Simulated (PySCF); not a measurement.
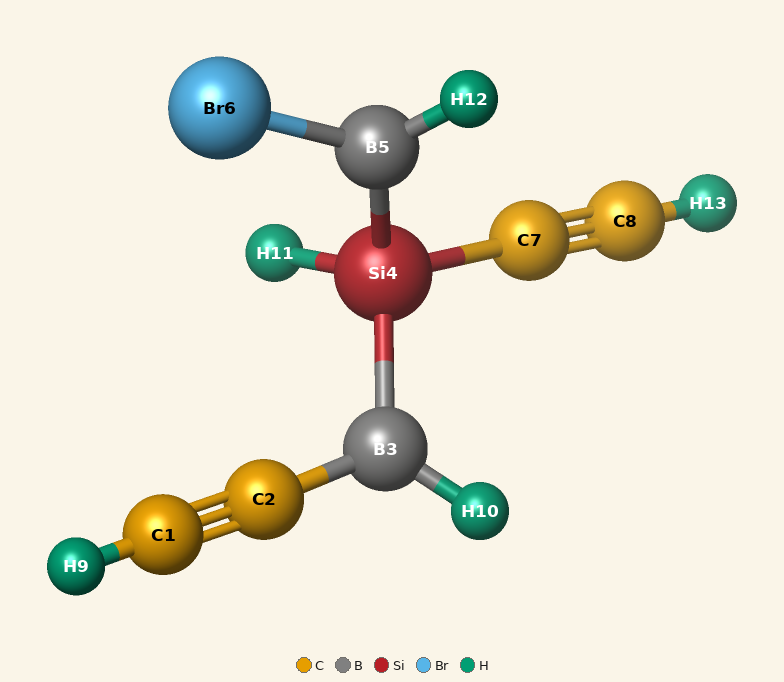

The computed structure is the end point of a GFN2-xTB optimisation. No frequency run is at hand to confirm it as a minimum. Method: B3LYP/pcJ-1 (pcSseg-1 on Br) indirect spin-spin coupling, non-relativistic, gas phase (PySCF 2.14.0). Isotopes: 11B, 13C, 1H, 29Si.

Give the spin–spin coupling constants of these pairs, with the number of bonds between them: B3/H10, Si4/H11, Si4/C7, C1/B3, C2/Si4, B3/B5, B3/C7, Si4/H10, Si4/C8, B5/C7, B5/H11, C2/B5, B3/C8.

```tsv
pair	bonds apart	J (Hz)
B3, H10	1	145.8
Si4, H11	1	−216.8
Si4, C7	1	−76.4
C1, B3	2	16.5
C2, Si4	2	−6.6
B3, B5	2	5.8
B3, C7	2	2.5
Si4, H10	2	−3.4
Si4, C8	2	−15.0
B5, C7	2	4.5
B5, H11	2	−2.8
C2, B5	3	−0.8
B3, C8	3	2.0
```

The geometry is semi-empirical. Around B, Br, Si such bond lengths and angles can be off by a tenth of an ångström or more and by several degrees, and values that hang on the shape move with them.

Run time: the PySCF run behind this (13 atoms in its input) took 2.3 min (wall time) on one thread of Arm Neoverse V1, with a peak memory of 1.2 GiB. The host was shared with other jobs, which can slow a run.
